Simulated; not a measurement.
```yaml
atoms:
  - { symbol: C, position_ang: [0.2421, 2.5637, -0.7678] }
  - { symbol: C, position_ang: [-0.9623, 0.0763, -2.2628] }
  - { symbol: Cl, position_ang: [2.1554, 0.7751, -2.6350] }
  - { symbol: Cl, position_ang: [-0.2688, 2.7324, -3.9390] }
  - { symbol: Si, position_ang: [0.2294, 1.5161, -2.3164] }
  - { symbol: H, position_ang: [0.5271, 1.9489, 0.1098] }
  - { symbol: H, position_ang: [-0.7631, 2.9962, -0.5883] }
  - { symbol: H, position_ang: [0.9689, 3.3938, -0.8657] }
  - { symbol: H, position_ang: [-0.7070, -0.6030, -1.4245] }
  - { symbol: H, position_ang: [-1.9998, 0.4415, -2.1219] }
  - { symbol: H, position_ang: [-0.9185, -0.5002, -3.2075] }
```

Geometry: PBE-D3(BJ)/def2-SVP.

These are results of isolated molecule in a Gaussian basis; Kohn-Sham density functional theory, functional PBE0, not measurements.

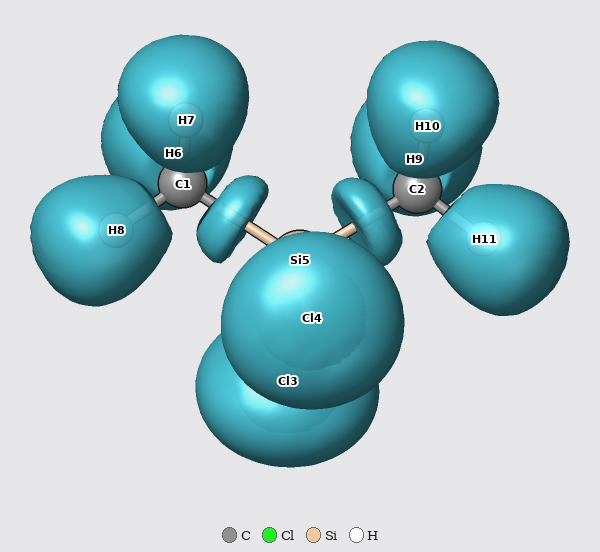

C2H6Cl2Si (SMILES C[Si](C)(Cl)Cl). Isosurface of the electron localisation function at 0.8 (cyan), seen at a tilt. Core shells and regions of very low density are left out.

Q: What do the ELF domains correspond to?

A: The surface consists of two regions between bonded C–Si atoms (shared pairs), six regions around hydrogen nuclei and two regions on Cl in which the atom's valence shell and bonds are merged.

Values along some short contacts:
C–Si (1.87 Å): the ELF peaks at about 0.95 between the atoms, as expected for localised, covalent bonding. Si–Cl (2.09 Å): the ELF peaks at about 0.90 between the atoms, as expected for a shared but strongly polarised pair.

Run time: the run behind this (11 atoms in its input) took 5.1 s (wall time) on 2 threads of Arm Neoverse V2. Command: `dft run input.yaml --threads 2 --pin off --max-ram 4350MiB --events-out events.jsonl --progress --plain --runs-dir runs`. The host was shared with other jobs. The program was a development build.
